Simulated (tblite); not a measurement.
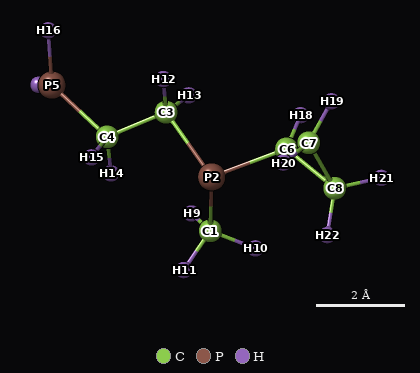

*The structure as given in the input (ball-and-stick view, seen at a tilt; atoms are numbered from 1 in the order of the input).*

Bond lengths as drawn: C–C 1.48 to 1.51 Å, C–H 1.09 to 1.13 Å, C–P 1.82 to 1.89 Å and H–P 1.42 to 1.43 Å.

## C6H14P2: geometry relaxation

C6H14P2, SMILES CP(CCP)C1CC1, computed with GFN2-xTB geometry optimisation, gas phase (tblite 0.8.0).

**Input**
```
{"job": {"kind": "relax", "xc": "GFN2-xTB", "basis": "xTB"}, "charge": 0, "multiplicity": 1}
C     -0.223900    -1.983900    -0.536400
P     -0.338100    -0.138200    -0.590600
C      1.193400     0.519900     0.302800
C      2.348100    -0.043800    -0.440100
P      4.002900     0.399400     0.180900
C     -1.793400     0.455000     0.365900
C     -2.653300     1.546700    -0.230000
C     -3.192400     0.140600    -0.071900
H      0.561700    -2.350900     0.129500
H     -1.190500    -2.475700    -0.207900
H     -0.010900    -2.391200    -1.555500
H      1.212100     1.624300     0.263700
H      1.110500     0.134800     1.337000
H      2.267700    -1.166700    -0.473300
H      2.249500     0.312300    -1.496300
H      4.213200     1.772000     0.525600
H      4.708900    -0.572000     0.936200
H     -1.640300     0.454100     1.474800
H     -2.918500     2.325000     0.492900
H     -2.509000     1.833300    -1.288800
H     -4.014200     0.095200     0.687300
H     -3.394100    -0.470800    -0.962700
```

The first line tells a small driver script what to run in tblite; the rest is the geometry in Å.

Machine: 1 CPU thread, shared host.

Command:
```bash
OMP_NUM_THREADS=1 python <driver script> task.json out
```

**Output**
```
step      E/eV     max force
  0    -677.35690    3.308
  1    -677.84832    3.078
  2    -678.53669    2.519
  3    -678.84925    1.595
  4    -679.02821    0.993
  5    -679.15687    0.658
  6    -679.21147    0.634
  7    -679.26569    0.491
  8    -679.28966    0.321
  9    -679.31134    0.414
 10    -679.33574    0.499
 11    -679.37074    0.499
 12    -679.41195    0.501
 13    -679.45222    0.479
 14    -679.48361    0.417
 15    -679.50608    0.313
 16    -679.52475    0.274
 17    -679.54336    0.344
 18    -679.55867    0.374
 19    -679.57078    0.321
 20    -679.58324    0.273
 21    -679.59621    0.254
 22    -679.60657    0.270
 23    -679.61420    0.240
 24    -679.62104    0.226
 25    -679.62890    0.266
 26    -679.63752    0.242
 27    -679.64546    0.208
 28    -679.65246    0.204
 29    -679.65937    0.228
 30    -679.66572    0.209
 31    -679.67070    0.163
 32    -679.67466    0.140
 33    -679.67863    0.180
 34    -679.68356    0.180
 35    -679.68927    0.233
 36    -679.69462    0.234
 37    -679.69869    0.173
 38    -679.70218    0.142
 39    -679.70572    0.157
 40    -679.71013    0.220
 41    -679.71454    0.227
 42    -679.71874    0.166
 43    -679.72193    0.107
 44    -679.72448    0.123
 45    -679.72662    0.122
 46    -679.72899    0.131
 47    -679.73136    0.119
 48    -679.73369    0.106
 49    -679.73586    0.102
 50    -679.73797    0.103
 51    -679.73981    0.113
 52    -679.74142    0.113
 53    -679.74276    0.095
 54    -679.74401    0.082
 55    -679.74516    0.081
 56    -679.74652    0.077
 57    -679.74807    0.112
 58    -679.74971    0.105
 59    -679.75089    0.083
 60    -679.75162    0.055
 61    -679.75218    0.053
 62    -679.75289    0.068
 63    -679.75389    0.076
 64    -679.75523    0.102
 65    -679.75674    0.098
 66    -679.75837    0.105
 67    -679.75996    0.090
 68    -679.76170    0.073
 69    -679.76280    0.066
 70    -679.76348    0.039
 71    -679.76384    0.036
 72    -679.76416    0.038
 73    -679.76444    0.044
 74    -679.76475    0.041
 75    -679.76503    0.040
 76    -679.76530    0.030
 77    -679.76554    0.034
 78    -679.76579    0.036
 79    -679.76603    0.032
 80    -679.76628    0.035
 81    -679.76654    0.033
 82    -679.76685    0.035
 83    -679.76721    0.038
 84    -679.76760    0.040
 85    -679.76792    0.031
 86    -679.76813    0.030
 87    -679.76828    0.028
 88    -679.76841    0.022
 89    -679.76856    0.038
 90    -679.76876    0.038
 91    -679.76904    0.038
 92    -679.76936    0.046
 93    -679.76969    0.041
 94    -679.76996    0.037
 95    -679.77016    0.032
 96    -679.77033    0.028
 97    -679.77047    0.026
 98    -679.77061    0.023
 99    -679.77073    0.019
100    -679.77083    0.019
101    -679.77091    0.018
102    -679.77098    0.016
103    -679.77104    0.016
104    -679.77111    0.021
105    -679.77118    0.026
106    -679.77126    0.021
107    -679.77134    0.020
108    -679.77143    0.028
109    -679.77156    0.032
110    -679.77177    0.045
111    -679.77204    0.047
112    -679.77234    0.040
113    -679.77264    0.039
114    -679.77298    0.047
115    -679.77342    0.068
116    -679.77389    0.068
117    -679.77424    0.040
118    -679.77442    0.036
119    -679.77454    0.032
120    -679.77467    0.036
121    -679.77485    0.039
122    -679.77507    0.030
123    -679.77518    0.022
124    -679.77525    0.016
125    -679.77531    0.014
126    -679.77537    0.018
127    -679.77544    0.020
128    -679.77552    0.020
129    -679.77562    0.020
130    -679.77571    0.018
131    -679.77577    0.018
132    -679.77582    0.014
133    -679.77586    0.013
134    -679.77590    0.010
135    -679.77593    0.012
136    -679.77597    0.013
137    -679.77602    0.019
138    -679.77608    0.020
139    -679.77614    0.016
140    -679.77618    0.013
141    -679.77621    0.011
142    -679.77623    0.010
143    -679.77625    0.012
144    -679.77628    0.012
145    -679.77631    0.014
146    -679.77635    0.014
147    -679.77639    0.012
148    -679.77644    0.013
149    -679.77649    0.013
150    -679.77653    0.015
151    -679.77658    0.018
152    -679.77665    0.020
153    -679.77674    0.020
154    -679.77681    0.016
155    -679.77687    0.014
156    -679.77691    0.013
157    -679.77697    0.017
158    -679.77704    0.020
159    -679.77710    0.017
160    -679.77714    0.010
161    -679.77716    0.009
```

**Trajectory as extended XYZ (Å, eV, eV/Å), 5 of the 162 frames kept, from step=0 to step=161**
```
22
Properties=species:S:1:pos:R:3:forces:R:3 step=0 energy=-677.35690
C    -0.2239   -1.9839   -0.5364   -0.7190  -1.2830   0.5280
P    -0.3381   -0.1382   -0.5906   -0.2210   1.0270  -2.2490
C     1.1934    0.5199    0.3028   -1.6220  -0.3920   1.0510
C     2.3481   -0.0438   -0.4401   -0.2830  -0.7880  -0.4080
P     4.0029    0.3994    0.1809    2.7200   0.2440  -1.8670
C    -1.7934    0.4550    0.3659    0.2580  -0.6350   1.2350
C    -2.6533    1.5467   -0.2300    0.3080  -0.5040  -0.4090
C    -3.1924    0.1406   -0.0719   -1.1180   0.6280   0.4760
H     0.5617   -2.3509    0.1295   -0.0750   0.0660   0.0660
H    -1.1905   -2.4757   -0.2079    0.8710   0.7470  -0.2800
H    -0.0109   -2.3912   -1.5555   -0.1290   0.6260   0.6770
H     1.2121    1.6243    0.2637   -0.2780  -0.5110   0.1900
H     1.1105    0.1348    1.3370    0.3500   0.4410  -0.0600
H     2.2677   -1.1667   -0.4733    0.4420   0.8720   0.0320
H     2.2495    0.3123   -1.4963    0.4180  -0.2210   0.5570
H     4.2132    1.7720    0.5256   -0.7900  -1.4260   0.6300
H     4.7089   -0.5720    0.9362   -1.2690   1.0310   0.3750
H    -1.6403    0.4541    1.4748   -0.1300   0.2550  -0.7710
H    -2.9185    2.3250    0.4929   -0.2330  -0.2860  -0.6810
H    -2.5090    1.8333   -1.2888    0.2590   0.1160   0.9980
H    -4.0142    0.0952    0.6873    0.9840  -0.4820  -0.5640
H    -3.3941   -0.4708   -0.9627    0.2590   0.4740   0.4740
22
Properties=species:S:1:pos:R:3:forces:R:3 step=40 energy=-679.71013
C    -0.3704   -1.9406   -0.4116   -0.0020   0.0020  -0.0110
P    -0.3376   -0.1416   -0.8813    0.2120   0.0030   0.0590
C     1.2132    0.3480    0.0483    0.0090   0.0630  -0.0120
C     2.4740   -0.0773   -0.6948   -0.0690   0.0370   0.0070
P     4.0493    0.4147    0.1677   -0.0390  -0.0290  -0.0770
C    -1.5811    0.4691    0.3317   -0.0240  -0.1410  -0.0320
C    -2.5334    1.5531   -0.0823   -0.0110  -0.0340  -0.0090
C    -2.9981    0.1350   -0.0435   -0.0580   0.0360   0.0060
H     0.1880   -2.1313    0.5043   -0.0390   0.0210  -0.0080
H    -1.4036   -2.2536   -0.2788   -0.0170   0.0000  -0.0230
H     0.0597   -2.5254   -1.2235    0.0340   0.0070   0.0290
H     1.1946    1.4396    0.1280   -0.0180   0.0060   0.0390
H     1.2013   -0.0702    1.0649   -0.0570   0.0340  -0.1280
H     2.5015   -1.1633   -0.8327    0.0140   0.0380  -0.0010
H     2.4948    0.3774   -1.6899   -0.0210  -0.0260  -0.0120
H     3.5789    1.6488    0.6125    0.0190   0.0490  -0.0370
H     3.7126   -0.1785    1.3768   -0.0030  -0.0690   0.1420
H    -1.3111    0.4068    1.3817    0.0160  -0.0010  -0.0130
H    -2.9065    2.2332    0.6704    0.0800  -0.0180   0.0180
H    -2.3964    2.0141   -1.0496    0.0240  -0.0270  -0.0020
H    -3.6776   -0.1751    0.7358   -0.0500   0.0290   0.0040
H    -3.1623   -0.3637   -0.9910   -0.0020   0.0220   0.0610
22
Properties=species:S:1:pos:R:3:forces:R:3 step=80 energy=-679.76628
C    -0.3098   -2.0016   -0.4275   -0.0170  -0.0170   0.0080
P    -0.3628   -0.2192   -0.9319    0.0040  -0.0120   0.0210
C     1.1586    0.3681   -0.0207   -0.0120  -0.0020   0.0060
C     2.4396   -0.0661   -0.7151   -0.0060   0.0070   0.0010
P     3.9814    0.3704    0.2277    0.0220   0.0230  -0.0060
C    -1.5838    0.3612    0.3169   -0.0070  -0.0120   0.0010
C    -2.4261    1.5581   -0.0216    0.0290   0.0040   0.0050
C    -3.0429    0.2007    0.0008   -0.0080   0.0000  -0.0130
H    -0.0714   -2.1063    0.6304   -0.0100  -0.0030   0.0030
H    -1.2843   -2.4447   -0.6253    0.0000   0.0080   0.0000
H     0.4312   -2.5320   -1.0237   -0.0100   0.0240   0.0100
H     1.1039    1.4602    0.0253    0.0220  -0.0070  -0.0070
H     1.1330   -0.0153    1.0058   -0.0210  -0.0010  -0.0050
H     2.4566   -1.1509   -0.8610   -0.0050   0.0080   0.0110
H     2.5133    0.3907   -1.7060    0.0100   0.0010  -0.0060
H     3.6096    1.6866    0.5029   -0.0070   0.0010  -0.0100
H     3.5026   -0.0620    1.4654    0.0140  -0.0100   0.0030
H    -1.2875    0.2383    1.3552    0.0140  -0.0040  -0.0100
H    -2.6714    2.2531    0.7672   -0.0060   0.0060   0.0120
H    -2.2739    2.0252   -0.9832    0.0110   0.0090  -0.0040
H    -3.7192   -0.0459    0.8058    0.0080  -0.0220   0.0040
H    -3.3070   -0.2494   -0.9444   -0.0240  -0.0030  -0.0250
22
Properties=species:S:1:pos:R:3:forces:R:3 step=121 energy=-679.77485
C    -0.3344   -2.0569   -0.3822    0.0020   0.0050  -0.0060
P    -0.3669   -0.2795   -0.9003   -0.0180  -0.0120  -0.0330
C     1.1484    0.3226    0.0093   -0.0040   0.0000   0.0110
C     2.4274   -0.0683   -0.7140    0.0120  -0.0040   0.0030
P     3.9847    0.4995    0.1305   -0.0010  -0.0160  -0.0090
C    -1.6074    0.2956    0.3279   -0.0080  -0.0210  -0.0040
C    -2.3442    1.5720    0.0480   -0.0160   0.0000  -0.0090
C    -3.0506    0.2647   -0.0892    0.0060  -0.0020   0.0070
H    -0.2094   -2.1522    0.6959    0.0110  -0.0020   0.0030
H    -1.2765   -2.5144   -0.6792    0.0030  -0.0030   0.0070
H     0.4739   -2.5752   -0.8941    0.0000  -0.0010   0.0000
H     1.0692    1.4123    0.0665    0.0070   0.0140   0.0100
H     1.1410   -0.0736    1.0297    0.0110  -0.0050   0.0230
H     2.5003   -1.1554   -0.8144    0.0020  -0.0060  -0.0020
H     2.4351    0.3480   -1.7259    0.0010  -0.0040  -0.0020
H     3.5421    1.7985    0.3732   -0.0100   0.0240   0.0040
H     3.6049    0.0880    1.4089   -0.0070  -0.0010  -0.0010
H    -1.3810    0.0619    1.3646    0.0000   0.0020   0.0040
H    -2.6003    2.2115    0.8793    0.0090   0.0050   0.0170
H    -2.0954    2.1100   -0.8543   -0.0020   0.0100  -0.0230
H    -3.7937   -0.0019    0.6483    0.0130  -0.0030  -0.0110
H    -3.2776   -0.0879   -1.0854   -0.0110   0.0220   0.0110
22
Properties=species:S:1:pos:R:3:forces:R:3 step=161 energy=-679.77716
C    -0.3220   -2.0994   -0.3816   -0.0010   0.0010   0.0000
P    -0.3764   -0.3256   -0.9099    0.0060  -0.0030   0.0000
C     1.1279    0.2965    0.0077    0.0010   0.0010   0.0030
C     2.4182   -0.0754   -0.7059   -0.0040   0.0000  -0.0010
P     3.9520    0.5672    0.1269   -0.0010  -0.0020   0.0010
C    -1.6168    0.2539    0.3161    0.0010   0.0030  -0.0040
C    -2.2816    1.5785    0.0759   -0.0070   0.0010  -0.0010
C    -3.0557    0.3161   -0.1087   -0.0030   0.0060  -0.0030
H    -0.1594   -2.1881    0.6921    0.0010   0.0000   0.0010
H    -1.2705   -2.5640   -0.6443   -0.0060  -0.0020   0.0010
H     0.4716   -2.6173   -0.9164    0.0040   0.0020  -0.0030
H     1.0346    1.3855    0.0658   -0.0020   0.0010  -0.0040
H     1.1214   -0.0988    1.0291    0.0030   0.0000   0.0040
H     2.5248   -1.1620   -0.7784   -0.0010   0.0000   0.0020
H     2.4146    0.3152   -1.7281    0.0010  -0.0020  -0.0030
H     3.4655    1.8597    0.3232    0.0030   0.0030   0.0000
H     3.5744    0.1867    1.4156    0.0000  -0.0010   0.0000
H    -1.4142   -0.0231    1.3473   -0.0010  -0.0030   0.0000
H    -2.5023    2.2040    0.9285   -0.0030  -0.0050  -0.0030
H    -2.0019    2.1310   -0.8096    0.0010  -0.0020   0.0090
H    -3.8155    0.0616    0.6156    0.0050   0.0020   0.0010
H    -3.2990    0.0170   -1.1179    0.0020   0.0000   0.0010
```

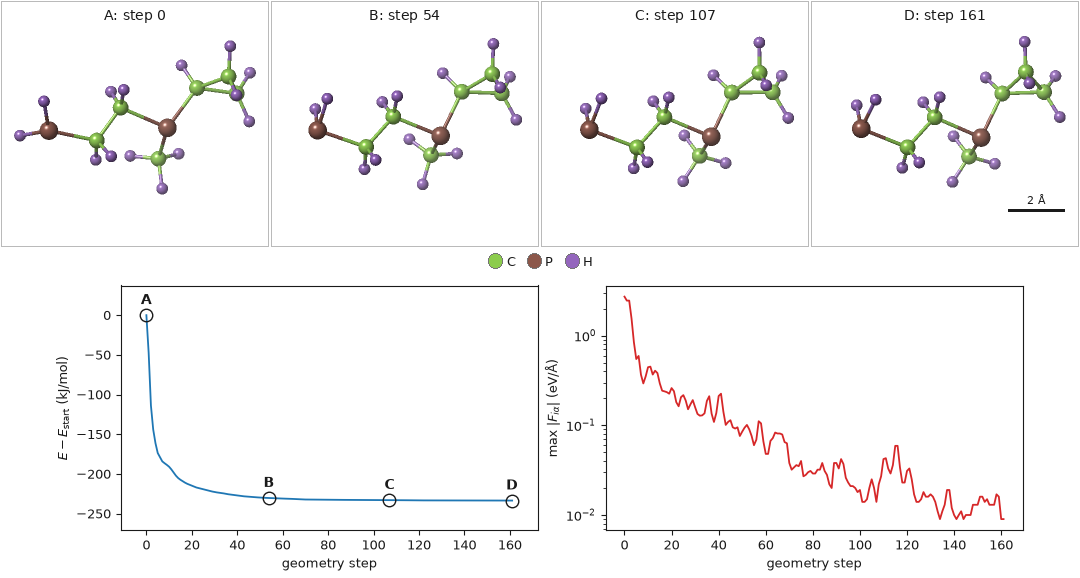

*Frames of the relaxation (ball-and-stick view, seen at a tilt) above the curves, on which the letters mark them (steps are counted from 0).*

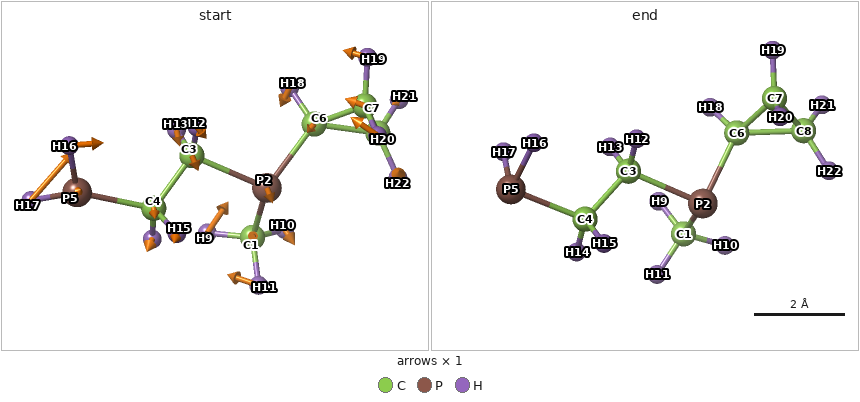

*Before (left) and after (right) the relaxation, at one scale (ball-and-stick view, seen at a tilt). The orange arrows give the displacements, at true length.*

After 161 geometry steps the energy has fallen by 233.5 kJ/mol. Largest force component: 2.7 eV/Å at the start, 0.009 eV/Å at the end. H17 moves most after the best rigid fit: 1.45 Å. By element the largest moves are H 1.45 Å, C 0.48 Å, P 0.37 Å. Among the contacts that change: C1–H10 1.133 → 1.088 Å, C8–H21 1.120 → 1.080 Å, C4–P5 1.822 → 1.860 Å, C3–C4 1.484 → 1.521 Å. Among the angles that change: H16–P5–H17 117.1° → 91.6°, C4–P5–H17 117.8° → 95.5°, C4–P5–H16 116.7° → 95.5°. (Atoms are counted from 1 in the order of the input.)

**Summary**

| quantity | value |
| --- | --- |
| outcome | converged |
| total energy | −679.7772 eV |
| wall time | 2.3 s |
| peak memory | 0.18 GiB |

Hardware used: one thread of Arm Neoverse N1. The machine was shared with other jobs.
